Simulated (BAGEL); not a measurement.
# ZnNH2 (SMILES [NH2][Zn]): ROHF/def2-SVPD (density fitting with qzvpp-jkfit)

Aim: the vertical doublet–quartet gap of ZnNH2 at ROHF/def2-SVPD (density fitting with qzvpp-jkfit), from 2 runs. 

The calculation is run with BAGEL 1.2.2.

5 further runs of the same task are left out: 4 that didn't finish, 1 set aside as unsound or not needed.

## Step 1: Starting point

The species is ZnNH2 (4 atoms), meant as a doublet with charge 0. SMILES: `[NH2][Zn]`. The shape is that of a PBE0-D4/def2-TZVP optimisation.

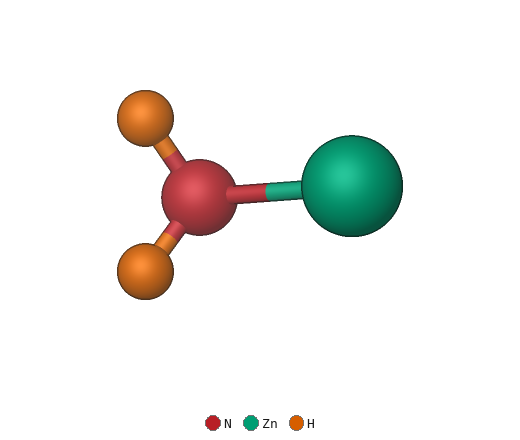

Viewed from a chosen angle; nitrogen red, zinc teal, hydrogen orange.

## Step 2: The energy at ROHF/def2-SVPD (density fitting with qzvpp-jkfit)

Contents of job.json:

```json
{ "bagel" : [

{
  "title" : "molecule",
  "basis" : "def2-svpd.json",
  "df_basis" : "qzvpp-jkfit",
  "angstrom" : true,
  "geometry" : [
    { "atom" : "N", "xyz" : [      -0.287500,       0.194300,       0.090800 ] },
    { "atom" : "Zn", "xyz" : [       1.472700,      -0.164600,       0.686900 ] },
    { "atom" : "H", "xyz" : [      -0.844000,      -0.656000,       0.057600 ] },
    { "atom" : "H", "xyz" : [      -0.285700,       0.565800,      -0.855600 ] }
  ]
},

{ "title" : "rohf", "nopen" : 1 },

{ "title" : "print", "file" : "orbitals.molden", "orbitals" : true }

]}
```

The basis set def2-SVPD is read from a file made from the Basis Set Exchange's data (not shown).

On the command line:

```sh
$ BAGEL_NUM_THREADS=1 BAGEL job.json > job.out
```

The log of the run:

```text
* using 1 threads per process

  ===============================================================
  ===============================================================

  *** Geometry ***

  { "atom" : "N", "xyz" : [     -0.543296,      0.367174,      0.171587 ] },
  { "atom" : "Zn", "xyz" : [      2.783000,     -0.311049,      1.298053 ] },
  { "atom" : "H", "xyz" : [     -1.594929,     -1.239660,      0.108848 ] },
  { "atom" : "H", "xyz" : [     -0.539895,      1.069207,     -1.616850 ] },

  Number of auxiliary basis functions:      377

  Since a DF basis is specified, we compute 2- and 3-index integrals:
    o Being stored without compression. Storage requirement is 0.015 GB

  Number of basis functions:       70
  Number of electrons      :       39

    * METHOD: MOLECULE                             0.10

  *** Open-shell HF ***

  === Nuclear Repulsion ===
    79.2819132219

      * DIIS with orbital gradients will be used.

  === ROHF iteration (def2-svpd.json) ===
      0      -1832.91239461          0.05145846           0.05
      1      -1832.99529182          0.04485961           0.05
      2      -1833.04762232          0.03246170           0.05
      3      -1833.10829834          0.00167613           0.05
      4      -1833.10970160          0.00097075           0.05
      5      -1833.11019962          0.00049754           0.05
      6      -1833.11037165          0.00016930           0.05
      7      -1833.11041229          0.00005405           0.05
      8      -1833.11042218          0.00001627           0.05
      9      -1833.11042427          0.00000771           0.05
     10      -1833.11042427          0.00000366           0.05
     11      -1833.11042435          0.00000166           0.05
     12      -1833.11042428          0.00000083           0.05
     13      -1833.11042429          0.00000043           0.05
     14      -1833.11042429          0.00000015           0.05
     15      -1833.11042430          0.00000005           0.05
     16      -1833.11042430          0.00000003           0.05
     17      -1833.11042430          0.00000001           0.05
     18      -1833.11042430          0.00000001           0.05
    * SCF iteration converged.

    * S^2 (ROHF) is 0.7500

    * Permanent dipole moment:
           (   -0.483434,     0.361277,     0.187759) a.u.

    * METHOD: ROHF                                 1.09

    * METHOD: PRINT                                0.01

  ===============================================================
```

Run time: 1.4 s. Hardware: 1 thread of Arm Neoverse V2, shared host; peak memory 0.081 GiB.

## Step 3: The quartet

Contents of calc.json:

```json
{ "bagel": [

{
  "title": "molecule",
  "basis": "def2-svpd.json",
  "df_basis": "qzvpp-jkfit",
  "angstrom": true,
  "geometry": [
    { "atom": "N", "xyz": [      -0.287500,       0.194300,       0.090800 ] },
    { "atom": "Zn", "xyz": [       1.472700,      -0.164600,       0.686900 ] },
    { "atom": "H", "xyz": [      -0.844000,      -0.656000,       0.057600 ] },
    { "atom": "H", "xyz": [      -0.285700,       0.565800,      -0.855600 ] }
  ]
},

{ "title": "rohf", "nopen": 3 },

{ "title": "print", "file": "orbitals.molden", "orbitals": true }

]}
```

The basis set def2-SVPD is read from a file made from the Basis Set Exchange's data (not shown).

On the command line:

```sh
$ BAGEL_NUM_THREADS=1 BAGEL calc.json > calc.out
```

The log of the run:

```text
* using 1 threads per process

  ===============================================================
  ===============================================================

  *** Geometry ***

  { "atom" : "N", "xyz" : [     -0.543296,      0.367174,      0.171587 ] },
  { "atom" : "Zn", "xyz" : [      2.783000,     -0.311049,      1.298053 ] },
  { "atom" : "H", "xyz" : [     -1.594929,     -1.239660,      0.108848 ] },
  { "atom" : "H", "xyz" : [     -0.539895,      1.069207,     -1.616850 ] },

  Number of auxiliary basis functions:      377

  Since a DF basis is specified, we compute 2- and 3-index integrals:
    o Being stored without compression. Storage requirement is 0.015 GB

  Number of basis functions:       70
  Number of electrons      :       39

    * METHOD: MOLECULE                             0.10

  *** Open-shell HF ***

  === Nuclear Repulsion ===
    79.2819132219

      * DIIS with orbital gradients will be used.

  === ROHF iteration (def2-svpd.json) ===
      0      -1832.85919382          0.02190909           0.05
      1      -1832.92091877          0.01380059           0.05
      2      -1832.93725948          0.00682542           0.05
      3      -1832.94433026          0.00220121           0.05
      4      -1832.94946328          0.00169682           0.05
      5      -1832.95407734          0.00151903           0.05
      6      -1832.95781367          0.00147145           0.05
      7      -1832.96855965          0.00111385           0.05
      8      -1832.96635962          0.00147480           0.05
      9      -1832.97323462          0.00144655           0.05
     10      -1832.97334924          0.00116467           0.05
     11      -1832.97340916          0.00110584           0.05
     12      -1832.97357060          0.00041022           0.05
     13      -1832.97387545          0.00015955           0.05
     14      -1832.97391397          0.00006640           0.05
     15      -1832.97392231          0.00004584           0.05
     16      -1832.97392492          0.00002832           0.05
     17      -1832.97392577          0.00001464           0.05
     18      -1832.97392694          0.00000547           0.05
     19      -1832.97392778          0.00000296           0.05
     20      -1832.97392811          0.00000202           0.05
     21      -1832.97392809          0.00000074           0.05
     22      -1832.97392819          0.00000043           0.05
     23      -1832.97392820          0.00000018           0.05
     24      -1832.97392824          0.00000011           0.05
     25      -1832.97392824          0.00000009           0.05
     26      -1832.97392824          0.00000008           0.05
     27      -1832.97392824          0.00000007           0.05
     28      -1832.97392824          0.00000007           0.05
     29      -1832.97392824          0.00000007           0.05
     30      -1832.97392824          0.00000007           0.05
     31      -1832.97392825          0.00000007           0.05
     32      -1832.97392825          0.00000006           0.05
     33      -1832.97392824          0.00000006           0.05
     34      -1832.97392824          0.00000004           0.05
     35      -1832.97392824          0.00000003           0.05
     36      -1832.97392824          0.00000002           0.05
     37      -1832.97392824          0.00000002           0.05
     38      -1832.97392824          0.00000001           0.05
    * SCF iteration converged.

    * S^2 (ROHF) is 3.7500

    * Permanent dipole moment:
           (    1.908406,    -0.205588,     0.891804) a.u.

    * METHOD: ROHF                                 2.16

    * METHOD: PRINT                                0.01

  ===============================================================
```

Wall time 2.4 s (1 thread of Arm Neoverse V2, shared host); peak memory 0.081 GiB.

## Step 4: Outcome

Level: ROHF/def2-SVPD (density fitting with qzvpp-jkfit).

```
                                        quantity           value
                           doublet: total energy  -1833.11042 Eh
                          doublet: dipole moment          1.61 D
                                   doublet: ⟨S²⟩           0.750
                           quartet: total energy  -1832.97393 Eh
                          quartet: dipole moment          5.38 D
                                   quartet: ⟨S²⟩           3.750
vertical energy of the quartet above the doublet        3.714 eV
```

What this shows: At this shape the quartet lies 3.71 eV (358 kJ/mol) above the doublet.
